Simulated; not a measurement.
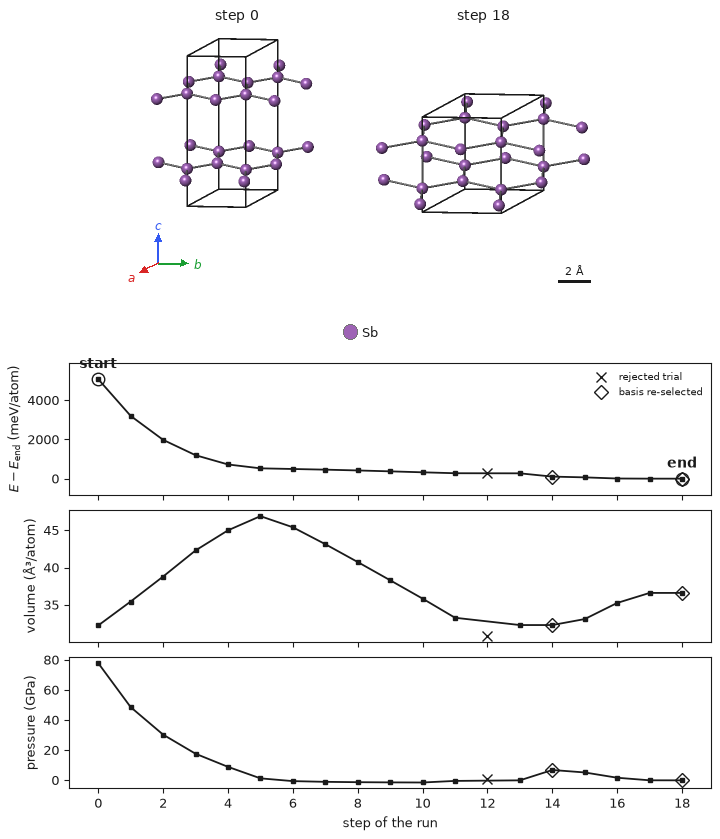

First and last geometry of a relaxation of solid Sb (built on the graphite_194 type) (coarse preliminary run), with the history of the run. The picture is a ball-and-stick view of the cell of the calculation, seen from a free direction.

Case: graphite type (P6_3/mmc, No. 194).

Method: DFT PBE, scalar-relativistic, plane waves, PAW. (plane-wave cutoff 420 eV; k-point mesh 6 × 6 × 2; occupations gaussian; smearing width 0.1 eV; no spin polarisation; cell and atoms relaxed; force threshold 0.04 eV/Å; at most 70 steps)

**What do the curves and the structures tell?**

It converged. The energy falls by 5075 meV per atom in 15 accepted moves (18 points after the start). All forces vanish by symmetry, so only the cell relaxes. Pressure: 77.84 GPa at the start and −0.09 GPa at the end. The line search rejected the trial step at point 12 of the run. At 2 points the geometry stayed and the basis and grid were re-selected for the new cell (energy shift of 167 meV per atom at most each time). No atom moves by more than 0.005 Å relative to the cell. The drawn cell changes as follows: a = b 3.795 → 5.082 Å (+33.9 %), c 10.337 → 6.545 Å (−36.7 %); the volume changes by +13.5 %. Near-neighbour distances that change, for instance: Sb–Sb 5.168 → 3.273 Å, Sb–Sb 2.191 → 2.934 Å. New bonds form: Sb–Sb (5.17 → 3.27 Å). The space group stays P6_3/mmc (No. 194).

Timing: the PBE cell relaxation behind this (4 atoms in its input) took 60 s on one thread (processor not recorded). The program was a development build.
